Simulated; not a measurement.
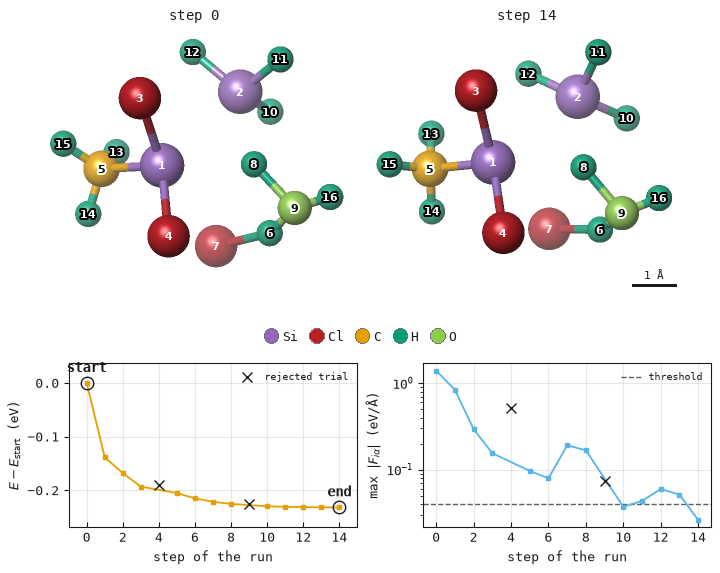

First and last geometry of a constrained relaxation of CH9Cl3OSi2, with the history of the run. The picture is a ball-and-stick view, seen face on.

The reaction that was planned forms Si1–Cl7, H6–O9, Si2–H8 and breaks Si1–Si2, H6–Cl7, H8–O9 (atoms numbered from 1 in input order).

The calculation used RKS PBE0-D4/def2-SVP. Settings: held fixed: the distance between atoms 1 (Si) and 7 (Cl), the distance between atoms 6 (H) and 9 (O), the distance between atoms 2 (Si) and 8 (H), the distance between atoms 1 (Si) and 2 (Si), the distance between atoms 6 (H) and 7 (Cl), the distance between atoms 8 (H) and 9 (O), counting from 1; force threshold 0.04 eV/Å; at most 150 steps.

Did the run converge, and what did it change?

Answer. It converged. The largest move after the best rigid fit is that of H12, 0.70 Å. Largest moves by element: H 0.70 Å, Cl 0.48 Å, Si 0.18 Å, O 0.16 Å, C 0.13 Å. Some distances before and after: Si2–Cl7 3.672 → 3.268 Å, Si1–C5 1.900 → 1.851 Å, Si1–H8 2.119 → 2.076 Å, Si1–Cl4 2.008 → 2.045 Å. Among the angles between lasting bonds that change: Si1–C5–H15 112.0° → 107.7°, H11–Si2–H12 107.8° → 111.0°, H14–C5–H15 108.5° → 111.6°. Among other motions, groups turn about Si1–C5 by about 30°. After 12 accepted moves (14 points after the start) the energy has fallen by 0.232 eV. The largest force component left free by the constraints goes from 1.4 to 0.026 eV/Å. The line search rejected the trial steps at points 4, 9 of the run, counted from 0.

| step | E − E(0), eV | largest force component, eV/Å | note |
| --- | --- | --- | --- |
| 0 | 0.0000 | 1.3942 |  |
| 1 | -0.1386 | 0.8345 |  |
| 2 | -0.1679 | 0.2930 |  |
| 3 | -0.1931 | 0.1544 |  |
| 4 | -0.1906 | 0.5105 | rejected |
| 5 | -0.2051 | 0.0967 |  |
| 6 | -0.2149 | 0.0793 |  |
| 7 | -0.2213 | 0.1911 |  |
| 8 | -0.2252 | 0.1670 |  |
| 9 | -0.2251 | 0.0732 | rejected |
| 10 | -0.2297 | 0.0372 |  |
| 11 | -0.2307 | 0.0434 |  |
| 12 | -0.2311 | 0.0596 |  |
| 13 | -0.2316 | 0.0514 |  |
| 14 | -0.2318 | 0.0262 |  |

Cost: the PBE0-D4/def2-SVP run behind this (16 atoms in its input) took 42 s on one NVIDIA H100 GPU, with 4 threads of AMD EPYC 7R13. Command: `dft run in.yaml --threads 4 --pin off --events-out ev --progress --plain --max-ram 66560MiB --backend cuda --devices 0, --max-vram 37GiB`. The host and GPU were shared with other jobs. The program was a development build.
